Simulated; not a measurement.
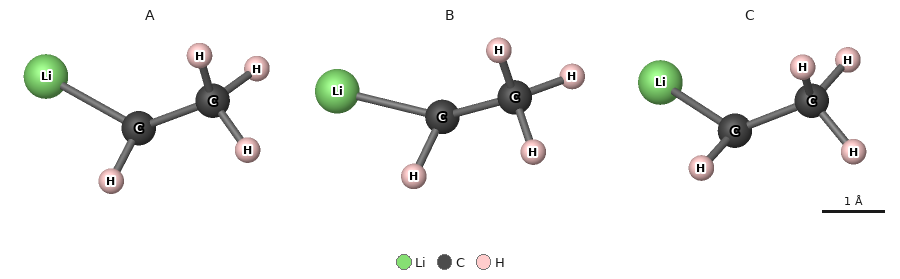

3 geometries from one relaxation of C$_{2}$H$_{4}$Li (charge −1), in shuffled order. A ball-and-stick model, seen at a tilt.

The run was meant to prepare an end point of a later path (inversion) calculation, from a guessed geometry; whether the relaxed structure still is that end point isn't judged here.

These are results of RKS PBE0-D4/6-31G* in the program, not measurements. (no spin polarisation; force threshold 0.015 eV/Å; at most 40 steps)

**Order the frames from highest to lowest energy.**

B, A, C. They are steps 0, 3, 10, at +0.270 eV, +0.074 eV relative to the last. The Li atom moves most after the best rigid fit: 0.66 Å. Largest moves by element: Li 0.66 Å, H 0.57 Å, C 0.35 Å. Among the contacts that change: C–Li 1.859 → 1.961 Å, C–H 1.180 → 1.114 Å, C–C 1.527 → 1.511 Å, C–H 1.115 → 1.101 Å. Among the angles between lasting bonds that change: Li–C–H 86.6° → 111.5°, Li–C–C 148.3° → 133.5°, C–C–H 117.2° → 112.5°. Over 9 accepted moves (10 points after the start) the energy falls by 0.270 eV. Largest force component: 1.1 eV/Å at the start, 0.0072 eV/Å at the end. The line search rejected the trial step at point 6 of the run, counted from 0. The run took 17 s on 1 thread of Arm Neoverse V2, on a shared host, peak memory 0.11 GiB.

Limits of the set-up: the basis has no diffuse functions, which an anion needs.
